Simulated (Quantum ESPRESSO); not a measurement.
# Band structure of SiO₂

A single layer of SiO₂ with a hexagonal cell, 1.8 Å from its lowest to its highest nuclei, with a = 2.697 Å in the plane. The bands below were calculated in Quantum ESPRESSO with the PBE functional (a plane-wave cutoff of 980 eV). Dots are the computed points. Zero is the top of the valence band.

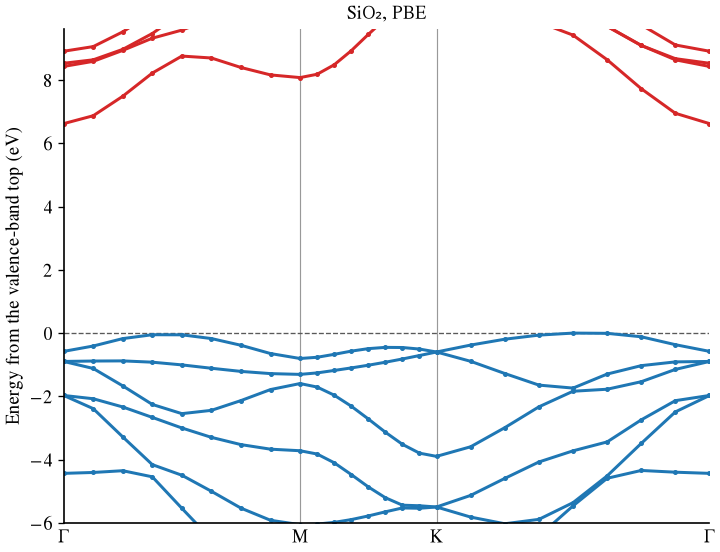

## Questions

1. Where on the path is the highest filled state?
2. Where is the bottom of the conduction band?
3. Is the gap on this path direct, and how large is it?

## Answers

1. Between K and Γ (about 50 % of the way from K).
2. At Γ.
3. Indirect, 6.62 eV; the smallest vertical gap is 7.20 eV.

PBE as a rule gives too small a gap, so the measured one is probably larger.

Measured cost of this study's runs, whether or not they are used above (Quantum ESPRESSO's pw.x, PBE, SiO2, 3 atoms, cutoff 72 Ry), all on 4 MPI ranks of Arm Neoverse V1, shared host:

| run | k-mesh | wall time |
| --- | --- | --- |
| SCF | 15×15×1 | 12 s |
| bands at fixed density | – | 4.8 s |

Each time is that of one step. Some steps read the files of earlier runs, which need not all be listed here.

[This study's Quantum ESPRESSO runs used version 7.5.]
